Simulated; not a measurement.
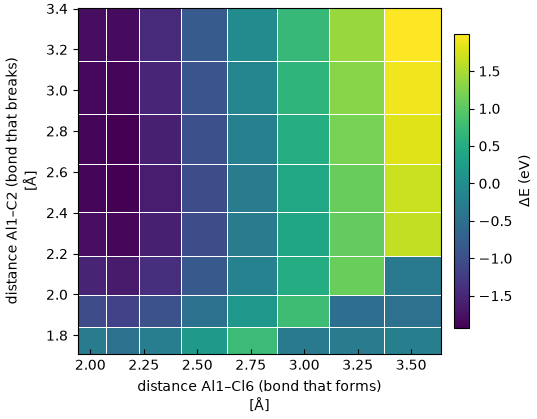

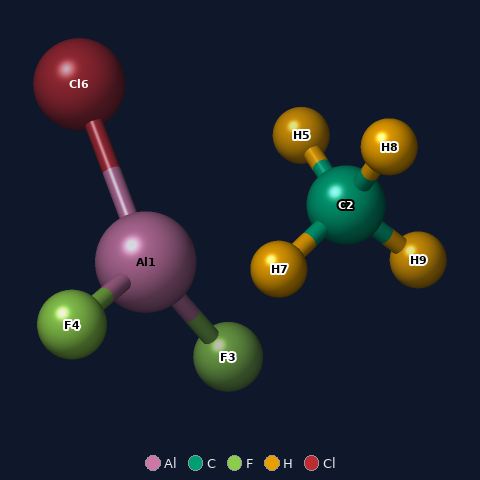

Energy landscape of the reacting system CH4AlClF2 (fragments CH₃AlF₂ + ClH where the first distance is long, AlClF₂ + CH₄ where the second is long). 
- The first coordinate is: distance Al1–Cl6 (bond that forms); the second: distance Al1–C2 (bond that breaks).
- Relaxed at each point: all other coordinates.
- The scan uses an 8 × 8 grid.
- Points are written as (first, second).
- Energies: eV, counted from a guessed transition structure relaxed with its forming and breaking bonds held.
- Energies and slopes of some neighbouring points disagree (a jump in structure or state, or too coarse a mesh). The reference is spin-restricted, so regions where a bond is pulled apart into radicals lie too high.
- Level of theory: RKS B3LYP-D4/def2-SVP.

In the figure: one coloured cell a grid point. The second picture is the structure at the lowest point.

**Describe this landscape.**

The lowest grid point is at (2.139 Å, 2.518 Å), −1.93 eV from a guessed transition structure relaxed with its forming and breaking bonds held. Some other grid points that lie below all their computed neighbours, which need not make them true minima: (3.244 Å, 1.905 Å) (1.40 eV higher). The highest grid point, (3.507 Å, 3.273 Å), lies 3.93 eV above the lowest.

Each point was launched as `dft run input.yaml --threads 1 --pin off --max-ram 2560MiB --backend cpu --events-out ev --progress --plain --runs-dir out`. The whole map (64 points run) took 35 min on 1 thread of Arm Neoverse V1 (shared host).
